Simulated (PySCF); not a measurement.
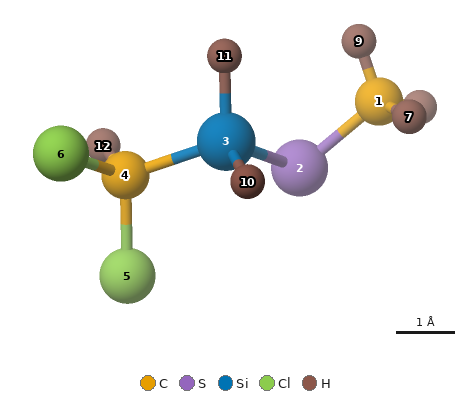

Figure 1. The structure as given in the input (ball-and-stick view, seen at a tilt; atoms are numbered from 1 in the order of the input). Bond lengths as drawn: C–Cl 1.78 Å, C–H 1.10 Å, C–S 1.82 Å, C–Si 1.90 Å, H–Si 1.49 Å and S–Si 2.14 Å.

# Run report: C$_{2}$H$_{6}$Cl$_{2}$SSi, excited-state calculation

System: C$_{2}$H$_{6}$Cl$_{2}$SSi.
Method: TDDFT wB97X-D/def2-SVPD, vertical, gas phase, core orbitals frozen in the response (PySCF 2.14.0).

The geometry comes from this level: PBE0-D3(BJ)/def2-SVP.

**Log**
```
coarse grid: 12392 points
cycle   1  E = -1687.0876747332  dE =  4.428e-01  |g| = 4.720e-01  |ddm| = 3.993e+00
cycle   2  E = -1687.0854499053  dE =  2.225e-03  |g| = 5.415e-01  |ddm| = 1.436e+00
cycle   3  E = -1687.1593730752  dE = -7.392e-02  |g| = 3.827e-02  |ddm| = 6.895e-01
cycle   4  E = -1687.1598536894  dE = -4.806e-04  |g| = 2.277e-02  |ddm| = 1.197e-01
cycle   5  E = -1687.1600156783  dE = -1.620e-04  |g| = 4.814e-03  |ddm| = 4.830e-02
cycle   6  E = -1687.1600249607  dE = -9.282e-06  |g| = 1.420e-03  |ddm| = 1.426e-02
final grid: 101816 points
cycle   7  E = -1687.3506410391  dE = -7.630e-05  |g| = 4.763e-03  |ddm| = 9.927e-02
cycle   8  E = -1687.3506439083  dE = -2.869e-06  |g| = 3.429e-03  |ddm| = 1.851e-02
cycle   9  E = -1687.3506467455  dE = -2.837e-06  |g| = 8.027e-04  |ddm| = 5.104e-03
cycle  10  E = -1687.3506469233  dE = -1.778e-07  |g| = 2.632e-04  |ddm| = 1.556e-03
cycle  11  E = -1687.3506469480  dE = -2.468e-08  |g| = 6.450e-05  |ddm| = 6.969e-04
cycle  12  E = -1687.3506469497  dE = -1.745e-09  |g| = 2.199e-05  |ddm| = 1.577e-04
cycle  13  E = -1687.3506469500  dE = -2.506e-10  |g| = 5.681e-06  |ddm| = 6.285e-05
```

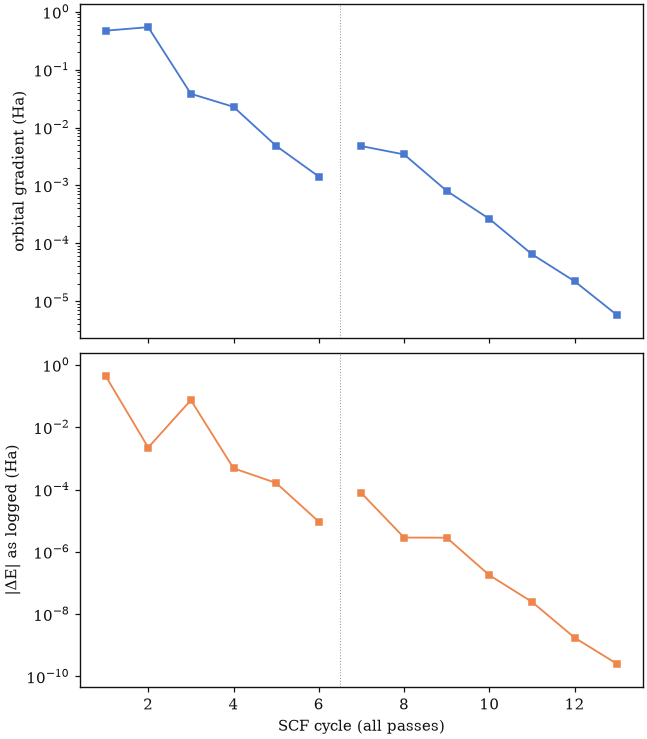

Figure 2. Convergence of the self-consistent field: orbital gradient and size of the energy change against the SCF cycle. The dotted line marks the change from a coarse to the final integration grid. The first 6 cycles use a coarse grid, the final grid takes over at cycle 7, and the field converges after 13 cycles in all.

```
converged SCF energy = -1687.3506469500

Static polarisability (au): isotropic 100.621, principal 79.019 99.934 122.910

Singlet excitations
state   eV       nm        f      main configurations
  1   5.5753    222.4   0.00360   H->L 0.52, H->L+1 0.27, H->L+2 0.11
  2   6.2606    198.0   0.02127   H->L+1 0.52, H->L 0.13, H-1->L 0.08
  3   6.4320    192.8   0.00954   H-1->L 0.52, H->L+2 0.20
  4   6.6998    185.1   0.00212   H->L+2 0.36, H->L 0.18, H-1->L 0.10
  5   6.9808    177.6   0.00336   H-1->L+2 0.34, H-2->L 0.15, H-1->L+1 0.12
  6   7.1461    173.5   0.00571   H->L+3 0.47, H-3->L 0.11
  7   7.1642    173.1   0.01730   H-3->L 0.30, H->L+3 0.20
  8   7.3482    168.7   0.00114   H->L+6 0.23, H->L+5 0.18, H->L+4 0.15
  9   7.4550    166.3   0.00419   H-4->L 0.28, H-2->L 0.09
 10   7.5086    165.1   0.03113   H-2->L 0.15, H-1->L+1 0.13, H-4->L 0.11

Triplet excitations (Tamm-Dancoff, eV): 5.2734 5.8144 5.8892 6.2896
Vertical ionisation energy (delta-SCF) = 9.3192 eV
```

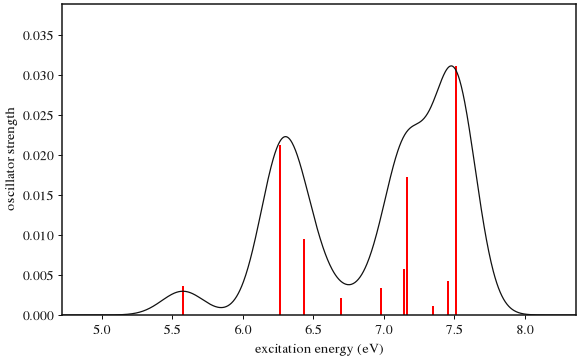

Figure 3. Computed excitations as sticks (degenerate states added up, dark ones marked on the axis), with a Gaussian envelope of 0.35 eV full width at half maximum, scaled to the tallest. Of the 10 states the lowest lies at 5.58 eV (f = 0.004); the strongest line is at 7.51 eV, or 165 nm (f = 0.031).

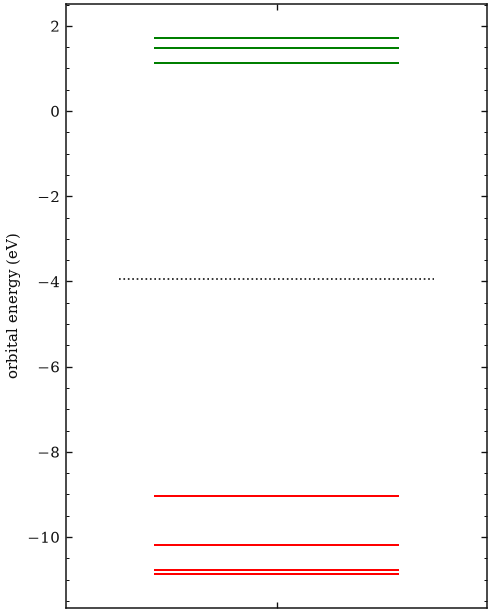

Figure 4. Orbital energies near the frontier; the dotted line parts filled from empty levels, and levels within 0.02 eV of each other stand side by side. Highest filled −9.03 eV, lowest empty 1.14 eV, 10.17 eV apart.

This output came from the following input.

**The input**
```
{"job": {"kind": "uv", "xc": "wB97X-D", "basis": "def2-SVPD", "ip": true}, "charge": 0, "multiplicity": 1}
C      2.444930    -0.128056     0.055485
S      0.877217    -0.838732    -0.549753
Si    -0.484552     0.114463     0.794767
C     -2.193786     0.040891    -0.035593
Cl    -2.625620    -1.655436    -0.366048
Cl    -3.376993     0.840296     1.034780
H      2.670547    -0.457742     1.079219
H      3.231626    -0.502650    -0.612800
H      2.434881     0.970102     0.009514
H     -0.600444    -0.551772     2.122583
H     -0.096600     1.546028     0.972390
H     -2.221350     0.569787    -0.997229
```

The first line tells a small driver script what to run in PySCF; the rest is the geometry in Å.

Run as:
```bash
OMP_NUM_THREADS=1 python <driver script> task.json out
```

**Results in brief**

```json
{"quantity": "outcome", "value": "converged"}
{"quantity": "total energy", "value": "−1687.350647 hartree"}
{"quantity": "HOMO", "value": "−9.03 eV"}
{"quantity": "LUMO", "value": "1.14 eV"}
{"quantity": "dipole moment", "value": "2.83 D"}
{"quantity": "mean polarisability", "value": "100.62 a.u."}
{"quantity": "vertical ionisation energy", "value": "9.32 eV"}
{"quantity": "lowest singlet excitation", "value": "5.58 eV"}
{"quantity": "hardware", "value": "1 CPU thread, shared host"}
{"quantity": "wall time", "value": "3.2 min"}
{"quantity": "peak memory", "value": "0.96 GiB"}
```

Hardware: one thread of Arm Neoverse N1. The machine was shared with other jobs.
